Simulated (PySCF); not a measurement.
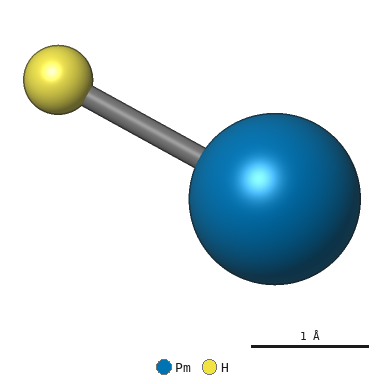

A diatomic species, drawn at its PBE0/x2c-TZVPPall (UKS) bond length. The species is neutral and a spin septet. Singly occupied orbitals: π↑↑ δ↑↑ φ↑ σ↑. Program: PySCF 2.14.0; spin-free X2C-1e, Gaussian nucleus.

Give the equilibrium distance, the harmonic wavenumber and the dissociation energy to ground-configuration atoms with B97-3/x2c-TZVPPall (UKS); BLYP/x2c-TZVPPall (UKS); HF/x2c-TZVPPall (UHF); M06-2X/x2c-TZVPPall (UKS); MP2/x2c-TZVPPall (UHF); PBE0/x2c-TZVPPall (UKS); SCS-MP2/x2c-TZVPPall (UHF); r2SCAN/x2c-TZVPPall (UKS); r2SCANh/x2c-TZVPPall (UKS); wB97M-V/x2c-TZVPPall (UKS).

The species is PmH.

```tsv
level	r_e (Å)	ω_e (cm⁻¹)	D_e (eV)
B97-3/x2c-TZVPPall (UKS)	2.144	1186	1.91
BLYP/x2c-TZVPPall (UKS)	2.124	1200	2.20
HF/x2c-TZVPPall (UHF)	2.212	1187	1.52
M06-2X/x2c-TZVPPall (UKS)	2.164	1151	1.79
MP2/x2c-TZVPPall (UHF)	2.098	1304	1.68
PBE0/x2c-TZVPPall (UKS)	2.117	1241	2.19
SCS-MP2/x2c-TZVPPall (UHF)	2.120	1280	1.71
r2SCAN/x2c-TZVPPall (UKS)	2.103	1248	2.43
r2SCANh/x2c-TZVPPall (UKS)	2.113	1245	2.36
wB97M-V/x2c-TZVPPall (UKS)	2.137	1223	2.01
```
